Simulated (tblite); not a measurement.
## Geometry relaxation, with input and output: C$_{7}$H$_{9}$NSi (part 1 of 4)

- system: C$_{7}$H$_{9}$NSi
- method: GFN2-xTB geometry optimisation, gas phase (tblite 0.8.0)

It belongs to a series of runs on one base structure; here: H on Si replaced by 4-pyridyl.

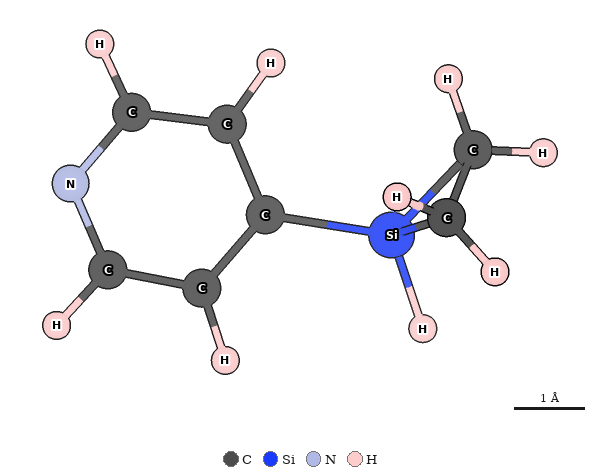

*The input geometry (ball-and-stick view, seen at a tilt).*

Bond lengths as drawn: C–C 1.38 to 1.48 Å, C–H 1.08 to 1.09 Å, C–N 1.35 Å, C–Si 1.82 to 1.91 Å and H–Si 1.49 Å.

## Summary

```json
{"quantity": "outcome", "value": "converged"}
{"quantity": "total energy", "value": "−656.9254 eV"}
{"quantity": "hardware", "value": "1 CPU thread, shared host"}
{"quantity": "wall time", "value": "1.6 s"}
{"quantity": "peak memory", "value": "0.18 GiB"}
```

## The input
```
{"job": {"kind": "relax", "xc": "GFN2-xTB", "basis": "xTB"}, "charge": 0, "multiplicity": 1}
C     -2.569900    -1.200400     0.051700
C     -1.216000    -1.351200    -0.141700
C     -0.409500    -0.229000    -0.378400
Si     1.402300    -0.369900    -0.646200
C      2.515400     0.941800    -0.051200
C      2.293500    -0.060600     1.014000
C     -1.066100     1.020800    -0.431000
C     -2.434100     1.078000    -0.224700
N     -3.206000    -0.010800     0.008400
H     -3.222200    -2.054900     0.252400
H     -0.789100    -2.356400    -0.078800
H      1.922200    -1.669900    -1.145000
H      3.489600     0.982600    -0.514900
H      2.086400     1.927200     0.069100
H      3.067100    -0.778900     1.223900
H      1.623600     0.176100     1.841900
H     -0.524700     1.945800    -0.605200
H     -2.971400     2.015900    -0.256000
```

The first line tells a small driver script what to run in tblite; the rest is the geometry in Å.

Launch command:
```bash
OMP_NUM_THREADS=1 python <driver script> task.json out
```

## Output
```
step      E/eV     max force
  0    -656.44861    2.290
  1    -656.60459    0.937
  2    -656.65663    0.565
  3    -656.70802    0.564
  4    -656.72870    0.471
  5    -656.76213    0.466
  6    -656.78049    0.448
  7    -656.79974    0.297
  8    -656.80973    0.250
  9    -656.81948    0.277
 10    -656.82961    0.400
 11    -656.83834    0.349
 12    -656.84377    0.181
 13    -656.84763    0.173
 14    -656.85079    0.148
 15    -656.85347    0.134
 16    -656.85518    0.086
 17    -656.85628    0.088
 18    -656.85751    0.092
 19    -656.85905    0.120
 20    -656.86041    0.083
 21    -656.86131    0.071
 22    -656.86199    0.067
 23    -656.86281    0.086
 24    -656.86385    0.088
 25    -656.86480    0.091
 26    -656.86548    0.072
 27    -656.86603    0.065
 28    -656.86665    0.079
 29    -656.86735    0.080
 30    -656.86803    0.079
 31    -656.86865    0.052
 32    -656.86931    0.079
 33    -656.87014    0.087
 34    -656.87111    0.099
 35    -656.87204    0.079
 36    -656.87276    0.052
 37    -656.87325    0.053
 38    -656.87366    0.055
 39    -656.87416    0.068
 40    -656.87492    0.075
 41    -656.87604    0.095
 42    -656.87731    0.104
 43    -656.87840    0.084
 44    -656.87921    0.059
 45    -656.87991    0.069
 46    -656.88061    0.068
 47    -656.88115    0.047
 48    -656.88149    0.043
 49    -656.88176    0.047
 50    -656.88209    0.050
 51    -656.88240    0.034
 52    -656.88262    0.030
 53    -656.88276    0.030
 54    -656.88291    0.030
 55    -656.88308    0.032
 56    -656.88324    0.033
 57    -656.88335    0.024
 58    -656.88342    0.021
 59    -656.88349    0.022
 60    -656.88357    0.024
 61    -656.88369    0.030
 62    -656.88387    0.041
 63    -656.88412    0.043
 64    -656.88448    0.051
 65    -656.88493    0.063
 66    -656.88554    0.068
 67    -656.88633    0.089
 68    -656.88722    0.082
 69    -656.88800    0.065
 70    -656.88862    0.057
 71    -656.88912    0.052
 72    -656.88964    0.065
 73    -656.89015    0.054
 74    -656.89081    0.058
 75    -656.89156    0.080
 76    -656.89265    0.095
 77    -656.89374    0.102
 78    -656.89483    0.077
 79    -656.89570    0.082
 80    -656.89674    0.101
 81    -656.89810    0.133
 82    -656.90042    0.148
 83    -656.90240    0.112
 84    -656.90036    0.211
 85    -656.90415    0.080
 86    -656.90471    0.083
 87    -656.90614    0.096
 88    -656.90749    0.084
 89    -656.90905    0.097
 90    -656.91020    0.072
 91    -656.91102    0.087
 92    -656.91180    0.121
 93    -656.91283    0.050
 94    -656.91339    0.049
 95    -656.91373    0.042
 96    -656.91401    0.037
 97    -656.91430    0.044
 98    -656.91471    0.053
 99    -656.91529    0.048
100    -656.91586    0.050
101    -656.91629    0.056
102    -656.91671    0.060
103    -656.91737    0.061
104    -656.91845    0.077
105    -656.91986    0.094
106    -656.92105    0.068
107    -656.92185    0.065
108    -656.92241    0.058
109    -656.92302    0.053
110    -656.92358    0.046
111    -656.92398    0.037
112    -656.92426    0.028
113    -656.92447    0.026
114    -656.92465    0.025
115    -656.92478    0.026
116    -656.92488    0.023
117    -656.92499    0.020
118    -656.92509    0.019
119    -656.92516    0.021
120    -656.92520    0.017
121    -656.92524    0.012
122    -656.92527    0.011
123    -656.92530    0.013
124    -656.92533    0.014
125    -656.92535    0.012
126    -656.92537    0.009
```

## Trajectory as extended XYZ (Å, eV, eV/Å), 45 of the 127 frames kept, from step=0 to step=126
```
18
Properties=species:S:1:pos:R:3:forces:R:3 step=0 energy=-656.44861
C    -2.5699   -1.2004    0.0517   -1.0390   0.9880   0.0290
C    -1.2160   -1.3512   -0.1417    0.4450  -0.1560   0.0120
C    -0.4095   -0.2290   -0.3784   -1.3330   0.4940  -0.2160
Si    1.4023   -0.3699   -0.6462   -0.1080  -2.2600  -0.3510
C     2.5154    0.9418   -0.0512    1.0010   1.7420  -0.5350
C     2.2935   -0.0606    1.0140   -0.8850  -0.9110   0.5870
C    -1.0661    1.0208   -0.4310   -0.0320  -0.4890   0.1990
C    -2.4341    1.0780   -0.2247   -0.6670  -1.2350   0.2010
N    -3.2060   -0.0108    0.0084    1.5030   0.0920  -0.2040
H    -3.2222   -2.0549    0.2524    0.2370   0.2830  -0.0770
H    -0.7891   -2.3564   -0.0788   -0.0200   0.4720  -0.1030
H     1.9222   -1.6699   -1.1450   -0.2420   0.5890  -0.1480
H     3.4896    0.9826   -0.5149    0.1540   0.1090   0.2060
H     2.0864    1.9272    0.0691    0.1550   0.0590   0.1900
H     3.0671   -0.7789    1.2239    0.1950   0.3360   0.3040
H     1.6236    0.1761    1.8419    0.6440   0.1490  -0.0930
H    -0.5247    1.9458   -0.6052    0.0000  -0.2530  -0.0110
H    -2.9714    2.0159   -0.2560   -0.0090  -0.0090   0.0090
18
Properties=species:S:1:pos:R:3:forces:R:3 step=3 energy=-656.70802
C    -2.5799   -1.1866    0.0520   -0.1430   0.1150   0.0310
C    -1.2268   -1.3489   -0.1382    0.1910   0.0390  -0.1080
C    -0.4453   -0.2247   -0.3986    0.1300  -0.0560  -0.1440
Si    1.4000   -0.4409   -0.6250   -0.3540   0.0330   0.0770
C     2.5263    0.9636   -0.0688   -0.0900  -0.0560  -0.2510
C     2.2560   -0.0976    0.9977    0.1680  -0.0250   0.4080
C    -1.0783    1.0154   -0.4221    0.0720  -0.1720  -0.0560
C    -2.4438    1.0625   -0.2223   -0.0140  -0.1180   0.0450
N    -3.1805   -0.0101    0.0051   -0.2770   0.0550   0.0160
H    -3.2141   -2.0361    0.2486   -0.1620  -0.0750   0.0430
H    -0.7864   -2.3338   -0.0855    0.0470   0.0460  -0.0530
H     1.9164   -1.6613   -1.1714    0.0480  -0.2660  -0.4950
H     3.5172    0.9938   -0.5059   -0.0800   0.0950   0.2500
H     2.0922    1.9468    0.0823    0.1970  -0.1700   0.0540
H     3.0801   -0.7538    1.2476    0.0400   0.3070   0.1810
H     1.6556    0.1912    1.8519    0.3070   0.1250   0.0020
H    -0.5278    1.9240   -0.6050    0.0770   0.0050  -0.0300
H    -2.9696    2.0026   -0.2541   -0.1580   0.1180   0.0280
18
Properties=species:S:1:pos:R:3:forces:R:3 step=6 energy=-656.78049
C    -2.5908   -1.1792    0.0548   -0.1230  -0.0620  -0.0210
C    -1.2340   -1.3435   -0.1471   -0.1700  -0.0880  -0.0760
C    -0.4511   -0.2320   -0.4261   -0.0670   0.0100   0.0870
Si    1.3832   -0.4805   -0.6001    0.4140  -0.1120  -0.1310
C     2.5117    0.9472   -0.0952    0.0410  -0.0850   0.1820
C     2.2569   -0.1068    1.0082    0.2050   0.2910  -0.0080
C    -1.0833    1.0045   -0.4261   -0.0270   0.0780  -0.1310
C    -2.4502    1.0582   -0.2185   -0.1170   0.0840  -0.0200
N    -3.2016   -0.0063    0.0066    0.1020  -0.0270   0.0150
H    -3.2269   -2.0304    0.2515   -0.0760  -0.0420   0.0490
H    -0.7789   -2.3186   -0.0961   -0.0510  -0.1120  -0.0250
H     1.9129   -1.6787   -1.2456   -0.1600   0.1800  -0.1690
H     3.5271    1.0098   -0.4738   -0.1780  -0.1040   0.0520
H     2.1160    1.9411    0.0960   -0.0130  -0.2190  -0.0520
H     3.1019   -0.7081    1.2864    0.2420  -0.0140   0.0850
H     1.7037    0.2204    1.8700   -0.0360   0.1640   0.1490
H    -0.5229    1.9080   -0.6079    0.0090   0.0390  -0.0220
H    -2.9823    2.0010   -0.2487    0.0070   0.0200   0.0350
18
Properties=species:S:1:pos:R:3:forces:R:3 step=9 energy=-656.81948
C    -2.6078   -1.1831    0.0520    0.0440  -0.0230  -0.0670
C    -1.2508   -1.3494   -0.1623    0.0400  -0.0030  -0.0270
C    -0.4546   -0.2378   -0.4317    0.0250  -0.0390   0.0640
Si    1.4036   -0.5062   -0.5923   -0.1250   0.0940   0.2290
C     2.5101    0.9304   -0.0911    0.1060   0.0660   0.0810
C     2.2817   -0.0898    1.0267   -0.0130  -0.1660   0.1050
C    -1.0899    1.0027   -0.4427    0.0340  -0.0470  -0.0090
C    -2.4589    1.0613   -0.2210    0.0760  -0.0380  -0.0710
N    -3.2078   -0.0044    0.0106    0.0310   0.0090   0.0300
H    -3.2459   -2.0330    0.2596   -0.0300   0.0310   0.0140
H    -0.7847   -2.3225   -0.1058   -0.1500  -0.0550  -0.0340
H     1.8941   -1.6722   -1.3128   -0.0760   0.1210  -0.0840
H     3.5198    1.0052   -0.4533    0.1750  -0.1090  -0.1530
H     2.1222    1.9174    0.0974   -0.2080   0.0970  -0.0460
H     3.1396   -0.6774    1.3177    0.0790   0.0610   0.0230
H     1.7307    0.2554    1.8914    0.0130   0.0250  -0.0430
H    -0.5196    1.9045   -0.6131   -0.0560  -0.0080  -0.0340
H    -2.9908    2.0052   -0.2410    0.0360  -0.0150   0.0210
18
Properties=species:S:1:pos:R:3:forces:R:3 step=11 energy=-656.83834
C    -2.6146   -1.1883    0.0438    0.0050   0.0690  -0.0030
C    -1.2597   -1.3555   -0.1734    0.1360   0.0160   0.0120
C    -0.4557   -0.2432   -0.4256    0.0720  -0.0460  -0.0070
Si    1.4122   -0.5130   -0.5709   -0.2580   0.1160   0.2050
C     2.5210    0.9273   -0.0764    0.0170   0.0730  -0.1240
C     2.2971   -0.0903    1.0448    0.0150  -0.0760   0.0850
C    -1.0910    0.9991   -0.4541    0.0940  -0.1010   0.0610
C    -2.4583    1.0613   -0.2296    0.0420  -0.1130   0.0050
N    -3.2039   -0.0040    0.0156   -0.0910   0.0390  -0.0140
H    -3.2589   -2.0319    0.2657    0.0190   0.0610  -0.0340
H    -0.8033   -2.3324   -0.1142   -0.0870  -0.0580  -0.0460
H     1.8735   -1.6514   -1.3544   -0.0440   0.1180  -0.0020
H     3.5286    0.9897   -0.4577    0.0240  -0.0030  -0.0500
H     2.1046    1.9105    0.0921   -0.0060   0.0010  -0.0350
H     3.1703   -0.6582    1.3361   -0.0350   0.0540   0.0540
H     1.7432    0.2774    1.9007    0.0650  -0.0940  -0.0430
H    -0.5232    1.9033   -0.6194   -0.0180  -0.0260  -0.0480
H    -2.9906    2.0058   -0.2348    0.0500  -0.0320  -0.0150
18
Properties=species:S:1:pos:R:3:forces:R:3 step=14 energy=-656.85079
C    -2.6157   -1.1855    0.0390   -0.0020   0.0010   0.0230
C    -1.2595   -1.3591   -0.1765   -0.0950  -0.0460   0.0410
C    -0.4530   -0.2502   -0.4213   -0.0530  -0.0080   0.0240
Si    1.4021   -0.5093   -0.5427    0.0980  -0.0440  -0.0520
C     2.5266    0.9283   -0.0771   -0.0610  -0.0580  -0.0240
C     2.3078   -0.0921    1.0556    0.0580   0.1230  -0.0590
C    -1.0858    0.9904   -0.4537   -0.0390   0.0100   0.0390
C    -2.4538    1.0546   -0.2335    0.0040   0.0430   0.0310
N    -3.2071   -0.0025    0.0161    0.0120  -0.0220  -0.0330
H    -3.2627   -2.0247    0.2646    0.0150   0.0010  -0.0430
H    -0.8225   -2.3447   -0.1238   -0.0170  -0.0320  -0.0360
H     1.8551   -1.6217   -1.3725   -0.0450   0.1180   0.0580
H     3.5340    0.9811   -0.4667   -0.0920   0.0420  -0.0090
H     2.0957    1.9076    0.0853    0.1120  -0.0110  -0.0110
H     3.1854   -0.6454    1.3519    0.0090  -0.0210   0.0400
H     1.7542    0.2800    1.9051    0.0150  -0.0380   0.0730
H    -0.5271    1.8985   -0.6278    0.0240  -0.0500  -0.0220
H    -2.9825    2.0011   -0.2338    0.0590  -0.0050  -0.0410
18
Properties=species:S:1:pos:R:3:forces:R:3 step=17 energy=-656.85628
C    -2.6196   -1.1844    0.0388   -0.0330  -0.0330  -0.0020
C    -1.2658   -1.3651   -0.1754   -0.0070  -0.0070   0.0120
C    -0.4559   -0.2571   -0.4166   -0.0130  -0.0280   0.0470
Si    1.4012   -0.5114   -0.5292   -0.0190   0.0090   0.0140
C     2.5242    0.9248   -0.0813    0.0170   0.0460   0.0390
C     2.3206   -0.0829    1.0611   -0.0160  -0.0270   0.0270
C    -1.0854    0.9848   -0.4501    0.0050  -0.0060   0.0130
C    -2.4521    1.0532   -0.2323   -0.0100   0.0120   0.0020
N    -3.2095   -0.0016    0.0135    0.0090   0.0150   0.0090
H    -3.2662   -2.0222    0.2597   -0.0490  -0.0530  -0.0250
H    -0.8356   -2.3548   -0.1339   -0.0110  -0.0070  -0.0110
H     1.8411   -1.5966   -1.3842    0.0340  -0.0480  -0.0300
H     3.5281    0.9811   -0.4721    0.0050   0.0100  -0.0670
H     2.1035    1.9052    0.0809    0.0290   0.0830   0.0090
H     3.1963   -0.6366    1.3665    0.0100   0.0000  -0.0300
H     1.7658    0.2797    1.9154    0.0140   0.0110   0.0200
H    -0.5257    1.8896   -0.6351    0.0370  -0.0380   0.0070
H    -2.9736    2.0006   -0.2376   -0.0020   0.0590  -0.0350
18
Properties=species:S:1:pos:R:3:forces:R:3 step=20 energy=-656.86041
C    -2.6287   -1.1884    0.0383   -0.0280   0.0370  -0.0160
C    -1.2747   -1.3731   -0.1710    0.0310   0.0040  -0.0070
C    -0.4608   -0.2660   -0.4030    0.0430  -0.0080   0.0120
Si    1.4005   -0.5109   -0.5187   -0.0520   0.0470   0.0450
C     2.5244    0.9302   -0.0771    0.0070   0.0480  -0.0220
C     2.3284   -0.0778    1.0678   -0.0090  -0.0280   0.0090
C    -1.0851    0.9789   -0.4437    0.0370  -0.0410   0.0090
C    -2.4517    1.0558   -0.2308    0.0030  -0.0480  -0.0170
N    -3.2100   -0.0001    0.0130   -0.0640   0.0130   0.0270
H    -3.2775   -2.0295    0.2499   -0.0390   0.0370  -0.0310
H    -0.8478   -2.3647   -0.1435   -0.0090  -0.0080   0.0190
H     1.8365   -1.5835   -1.3940    0.0350  -0.0350  -0.0010
H     3.5215    0.9830   -0.4896   -0.0090  -0.0270  -0.0050
H     2.1167    1.9186    0.0794    0.0010   0.0150   0.0410
H     3.2058   -0.6319    1.3707   -0.0010   0.0220  -0.0480
H     1.7761    0.2802    1.9276    0.0320   0.0190  -0.0350
H    -0.5167    1.8755   -0.6391    0.0310  -0.0060   0.0310
H    -2.9655    2.0098   -0.2480   -0.0100  -0.0420  -0.0080
18
Properties=species:S:1:pos:R:3:forces:R:3 step=23 energy=-656.86281
C    -2.6339   -1.1872    0.0370    0.0100  -0.0110  -0.0080
C    -1.2776   -1.3760   -0.1671   -0.0500  -0.0070  -0.0040
C    -0.4604   -0.2711   -0.3937   -0.0260  -0.0100   0.0020
Si    1.3969   -0.5052   -0.5142    0.0580  -0.0380  -0.0510
C     2.5231    0.9383   -0.0771   -0.0250  -0.0330   0.0040
C     2.3289   -0.0768    1.0666    0.0350   0.0540  -0.0380
C    -1.0823    0.9736   -0.4373   -0.0230   0.0110  -0.0040
C    -2.4506    1.0532   -0.2310    0.0100   0.0100  -0.0030
N    -3.2149    0.0016    0.0144    0.0340  -0.0090  -0.0240
H    -3.2861   -2.0285    0.2395   -0.0240   0.0410  -0.0190
H    -0.8532   -2.3691   -0.1441   -0.0260   0.0030   0.0260
H     1.8416   -1.5823   -1.3884   -0.0010   0.0410   0.0480
H     3.5163    0.9824   -0.5006   -0.0110  -0.0190   0.0180
H     2.1252    1.9304    0.0850   -0.0040  -0.0210   0.0380
H     3.2065   -0.6319    1.3621    0.0370   0.0040  -0.0260
H     1.7816    0.2794    1.9285    0.0150   0.0350  -0.0010
H    -0.5083    1.8669   -0.6352   -0.0070  -0.0110   0.0420
H    -2.9617    2.0088   -0.2559   -0.0040  -0.0410   0.0020
```

Hardware: one thread of Arm Neoverse N1. The machine was shared with other jobs.
